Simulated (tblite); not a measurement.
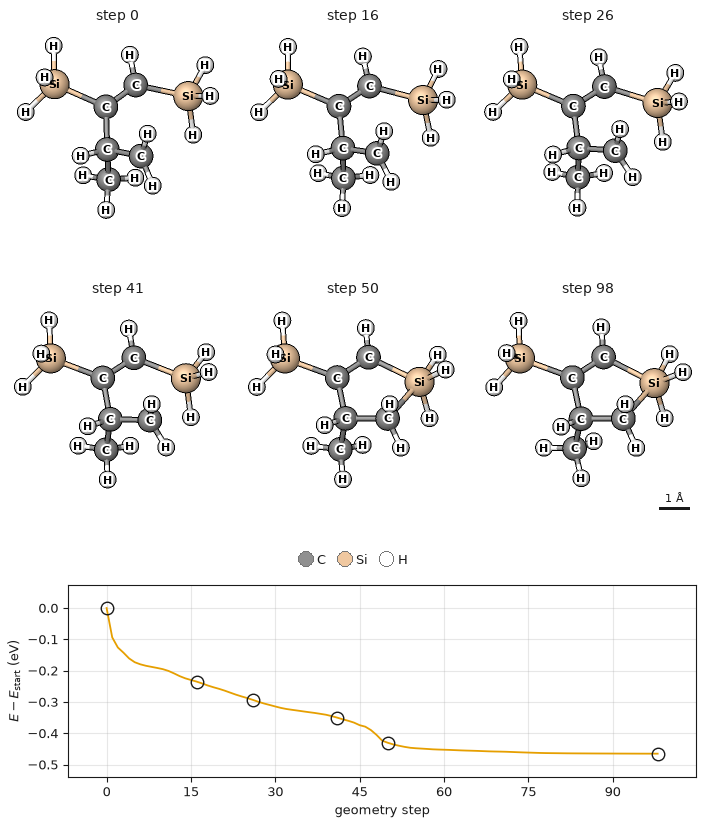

Frames of a relaxation of C5H13Si2 (multiplicity 2), marked on the history of the run. A ball-and-stick model, seen at a tilt.

The calculation used tblite 0.8.0, GFN2-xTB geometry optimisation, gas phase. 

> What happens along the run?

The energy falls by 0.465 eV in 98 geometry steps. The atom that moves furthest after the best rigid fit is an H atom (0.83 Å). Largest moves by element: H 0.83 Å, C 0.74 Å, Si 0.71 Å. Among the contacts that change: C–Si 3.454 → 2.054 Å, C–Si 3.538 → 2.874 Å, C–Si 1.839 → 1.937 Å, H–Si 1.477 → 1.518 Å. New bonds form, among them: C–Si (3.45 → 2.05 Å). Among the angles between lasting bonds that change: C–Si–H 109.1° → 89.0°, H–Si–H 108.2° → 93.3°, C–C–Si 132.1° → 117.2°. Among other motions, torsion angles change about C–C by about 20°. From step 0 to 16: an H atom moves most (0.23 Å), energy −0.235 eV. From step 16 to 26: an H atom moves most (0.31 Å), energy −0.058 eV. From step 26 to 41: C and H atoms move most (0.27 Å), energy −0.057 eV. From step 41 to 50: a Si atom moves most (0.20 Å), energy −0.080 eV. From step 50 to 98: an H atom moves most (0.19 Å), energy −0.035 eV.

Timing: the GFN2-xTB geometry optimisation behind this (20 atoms in its input) took 0.9 s on one thread of Arm Neoverse V1, with a peak memory of 0.24 GiB. The host was shared with other jobs, which can slow a run.
